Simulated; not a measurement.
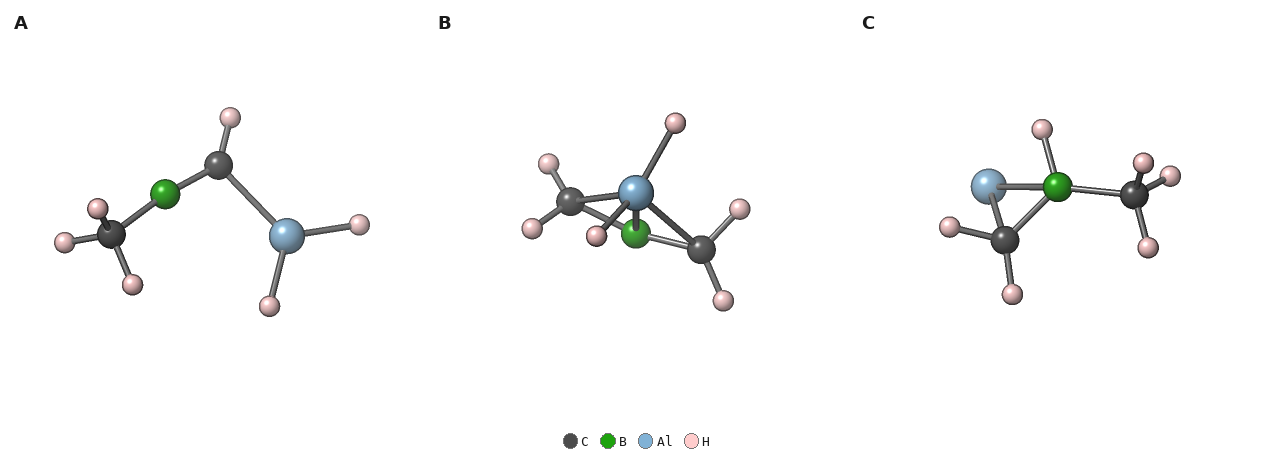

3 stationary structures of one formula. Geometries: PBE0-D4/def2-TZVP. Electronic energies: RHF-CCSD(T) (frozen core)/def2-TZVPP, without zero-point energy. No frequency run is at hand to confirm each as a minimum. Each is one conformer, not always the lowest.

**Rank them by energy, lowest first.**

C is lowest; A lies 0.335 eV above it, B lies 0.578 eV above it.

Timing: 3 timed runs behind this (CCSD(T)/def2-TZVPP; inputs of 10 atoms) took 75 to 80 s of wall time each, on 2 threads of Arm Neoverse V1. The hosts were shared, and the program was a development build.
